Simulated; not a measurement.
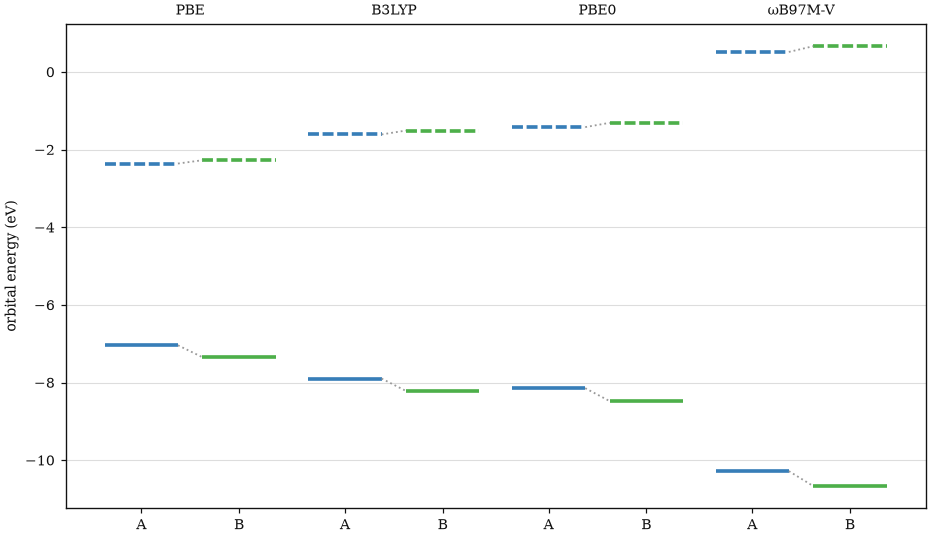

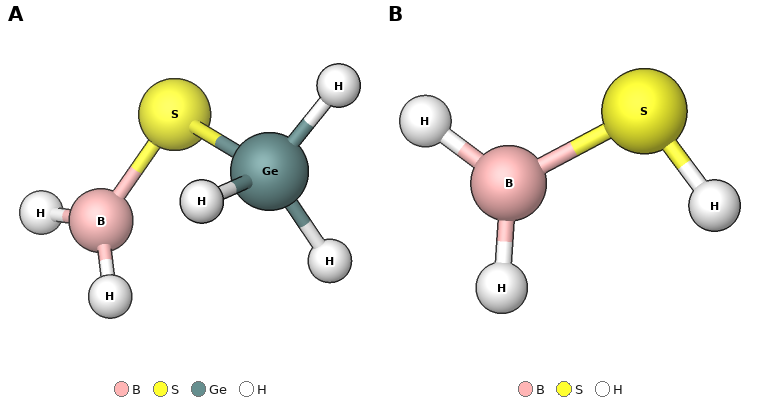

One change: A, BGeH₅S (SMILES B[S][GeH3]), becomes B, BH₃S (SMILES BS). GeH₃ on S is replaced by H. HOMO (solid) and LUMO (dashed) computed in def2-TZVPP at PBE0-D4/def2-TZVP geometries, both minima by their frequencies, gas phase. Empty levels above zero depend strongly on the basis.

Question: What does the change do to HOMO and LUMO?

Answer: PBE: the HOMO falls by 0.31 eV, the LUMO rises by 0.09 eV, and the separation goes from 4.68 to 5.07 eV. B3LYP: the HOMO falls by 0.32 eV, the LUMO rises by 0.10 eV, and the separation goes from 6.29 to 6.71 eV. PBE0: the HOMO falls by 0.33 eV, the LUMO rises by 0.11 eV, and the separation goes from 6.72 to 7.17 eV. ωB97M-V: the HOMO falls by 0.39 eV, the LUMO rises by 0.15 eV, and the separation goes from 10.80 to 11.33 eV.

Question: Do the functionals agree on the effect?

Answer: They agree on the direction for both levels; the HOMO shift lies between −0.39 and −0.31 eV and the LUMO shift between 0.09 and 0.15 eV, while the separations themselves differ by up to 6.3 eV between functionals.
